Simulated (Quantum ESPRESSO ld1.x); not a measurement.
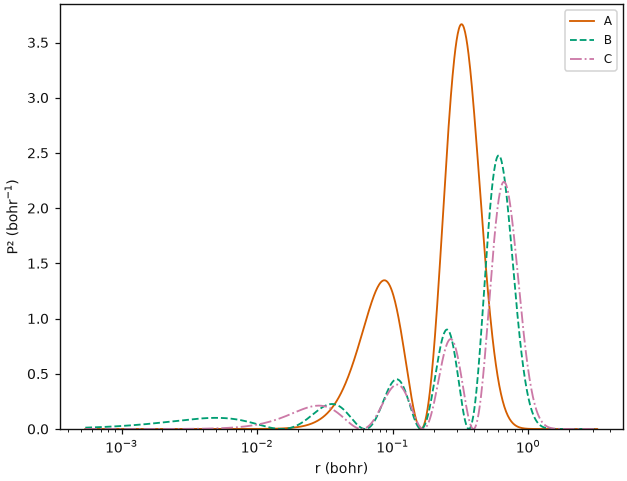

System: the Np²⁵⁺ ion, configuration [Xe] 4f14. Method: scalar-relativistic Kohn-Sham, relativistic LDA (MacDonald-Vosko exchange, VWN5 correlation), spin-unpolarised, spherical densities, point nucleus; computed with Quantum ESPRESSO ld1.x 7.5.

The plot shows the radial probability densities P² of 5s, 4d and 5p.

### Which curve belongs to which orbital?

A is 4d; B is 5s; C is 5p. 4d: outer maximum at 0.322 bohr, ⟨r⟩ = 0.349 bohr, 1 node, eigenvalue −1361 eV; 5s: outer maximum at 0.606 bohr, ⟨r⟩ = 0.620 bohr, 4 nodes, eigenvalue −886.8 eV; 5p: outer maximum at 0.662 bohr, ⟨r⟩ = 0.677 bohr, 3 nodes, eigenvalue −766.1 eV.

The run behind this needed 1.4 s (wall time) on one thread (processor not recorded).
